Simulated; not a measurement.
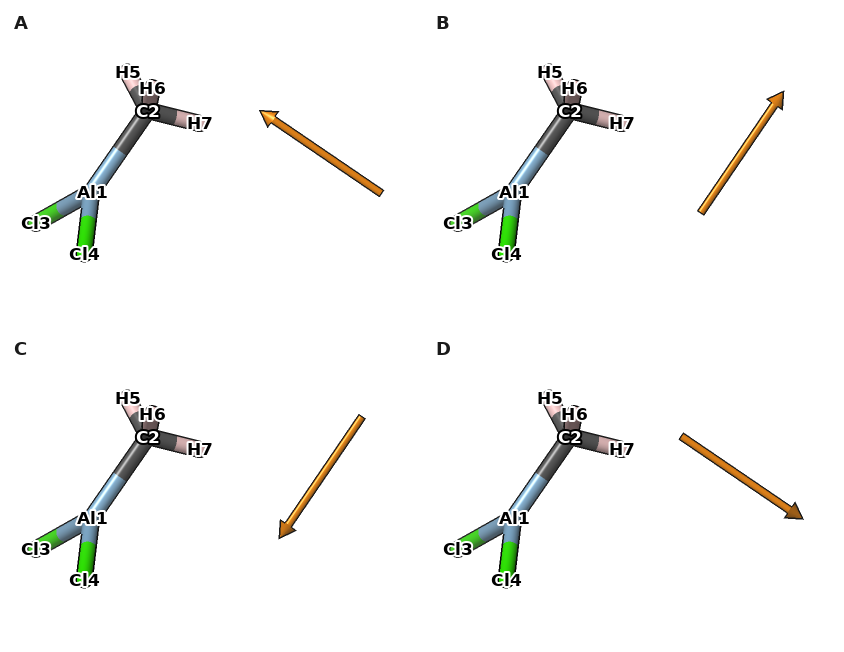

The same molecule four times, each with an arrow. The computed structure is the end point of a PBE0-D4/def2-TZVP optimisation. Properties computed with RKS PBE0-D4/def2-TZVP.

> Which arrow points along the dipole moment, from the negative to the positive end?

B. The dipole moment is 2.03 D; it points from the side of Cl3, Cl4 to the side of H5, H6, H7 (the outermost atoms at the two ends).

The PBE0-D4/def2-TZVP vibrational analysis behind this (7 atoms in its input) took 34 s of wall time on 8 threads of Arm Neoverse V1. The host was shared with other jobs. The program was a development build.
